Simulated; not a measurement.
## Electronic structure of C₃H₈FNOSi in real space

Input

```
crystal:
  periodic: [false, false, false]
  atoms:
    - { symbol: C, position_ang: [0.976, -0.8262, 1.5572] }
    - { symbol: C, position_ang: [1.0858, -0.7999, 0.0532] }
    - { symbol: O, position_ang: [1.9791, -1.7393, -0.3927] }
    - { symbol: C, position_ang: [0.5337, -0.0164, -0.8539] }
    - { symbol: F, position_ang: [0.787, -0.2543, -2.1695] }
    - { symbol: Si, position_ang: [-0.7894, 1.3008, -0.5636] }
    - { symbol: "N", position_ang: [-2.2496, 0.625, -0.065] }
    - { symbol: H, position_ang: [0.615, -1.7419, 1.8851] }
    - { symbol: H, position_ang: [0.2235, -0.0131, 1.9448] }
    - { symbol: H, position_ang: [1.8944, -0.5757, 2.0454] }
    - { symbol: H, position_ang: [2.0316, -1.6882, -1.3322] }
    - { symbol: H, position_ang: [-0.358, 2.2459, 0.5074] }
    - { symbol: H, position_ang: [-1.1443, 2.0539, -1.8191] }
    - { symbol: H, position_ang: [-2.6481, 0.0209, -0.7846] }
    - { symbol: H, position_ang: [-2.9584, 1.3578, 0.0169] }
basis:
  gaussian: { orbitals: "6-31G*" }
hamiltonian:
  xc: pbe0
  dispersion: d4
relax:
  f_tol: 0.015
  max_steps: 40
output:
  orbitals: {}
```

Launched as:

```sh
dft run input.yaml --threads 2 --pin off --max-ram 3072MiB --backend cpu --events-out ev --progress --plain --runs-dir out
```

The fields are those of the relaxed geometry.

The calculation used RKS PBE0-D4/6-31G* in the program.

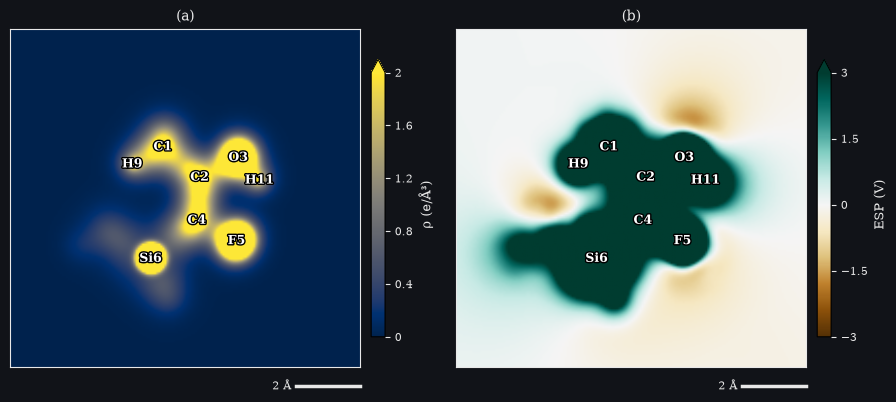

Figure 1. (a) electron density; (b) electrostatic potential on the plane of atoms C1, C2 and C4.

What does the map show?

Answer. The plane passes through C, O, F, Si and H nuclei. C–C (1.35 Å): the density is about 2.3 e/Å³ at the midpoint. C–O (1.35 Å): ρ at the midpoint is about 2.4 e/Å³. C–F (1.39 Å): ρ at the midpoint is about 2 e/Å³, with its minimum of 1.5 e/Å³ about 0.5 Å from C. C–Si (1.86 Å): ρ at the midpoint is about 0.99 e/Å³. O–H (0.97 Å): the density is about 3.7 e/Å³ at the midpoint. In this plane, outside the dense part of the molecule, the potential is most negative (−1.6 V) near O3.

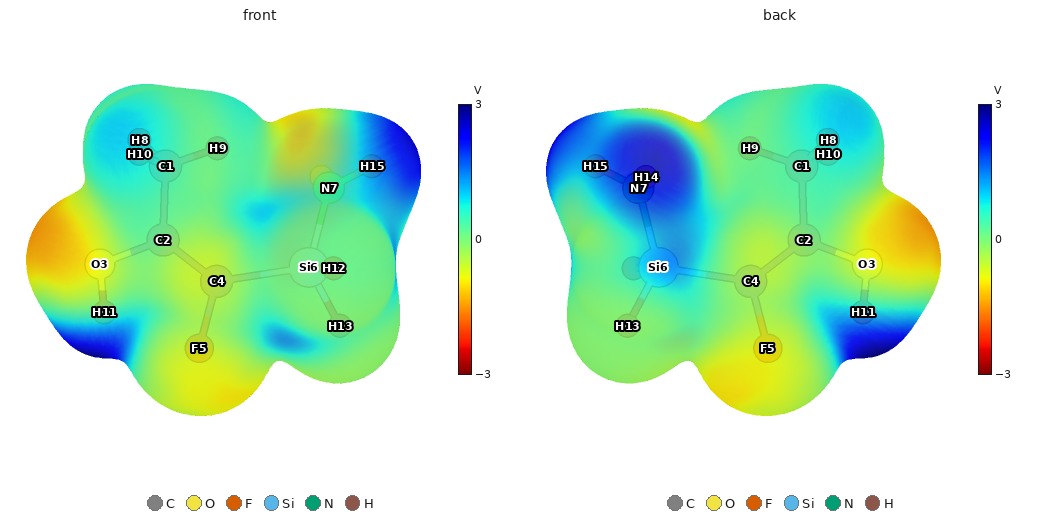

Figure 2. The molecular electrostatic potential painted on the density surface at 0.004 e/bohr³, seen from the front and from behind; red is negative and blue positive.

Describe the electrostatic potential map.

Answer. The most negative region (about −1.4 V) lies over O3, the most positive (about +2.8 V) over H11. O3 is a likely acceptor of a hydrogen bond.

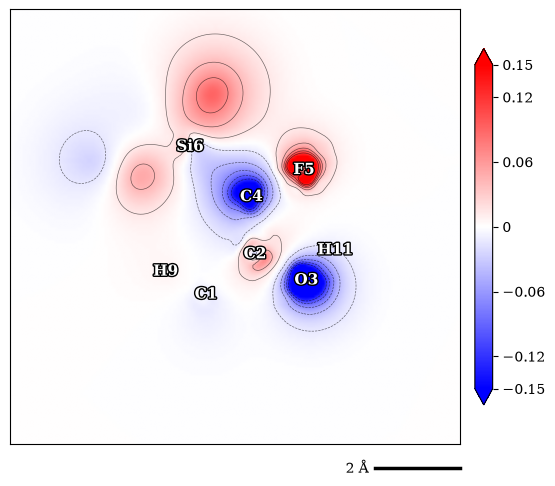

Figure 3. The HOMO on the plane of atoms C2, C1 and H9 (values in Å⁻³ᐟ²; the overall sign is arbitrary).

Where does this orbital lie, and at what energy?

Answer. It lies mainly on C4 (about 35 %), C2 (about 20 %), O3 (about 15 %) and F5 (about 10 %). Its energy is −6.13 eV.

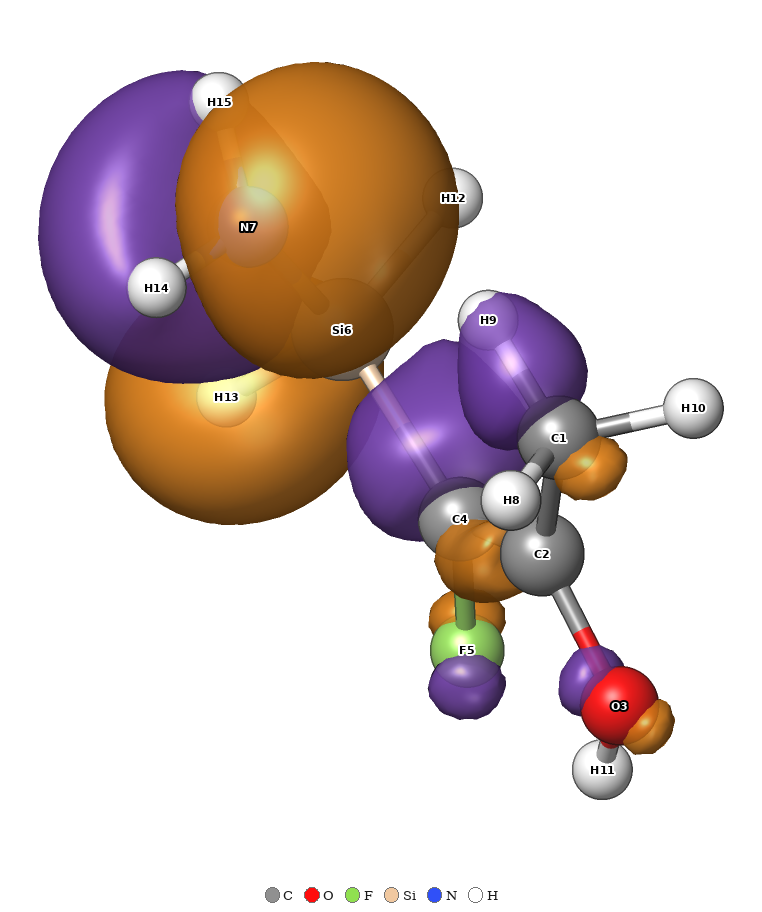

Figure 4. The HOMO−1 at ±0.08 Å⁻³ᐟ² (orange and purple are the two phases), seen at an oblique angle.

What is the character of this orbital?

Answer. Its weight (Hirshfeld) is mainly on N7 (about 60 %), Si6 (about 10 %) and H13 (about 10 %). Its energy is −7.35 eV.

The PBE0-D4/6-31G* relaxation behind this (15 atoms in its input) took 94 s on 2 threads of Arm Neoverse V1, with a peak memory of 0.33 GiB. The host was shared with other jobs. The program was a development build.
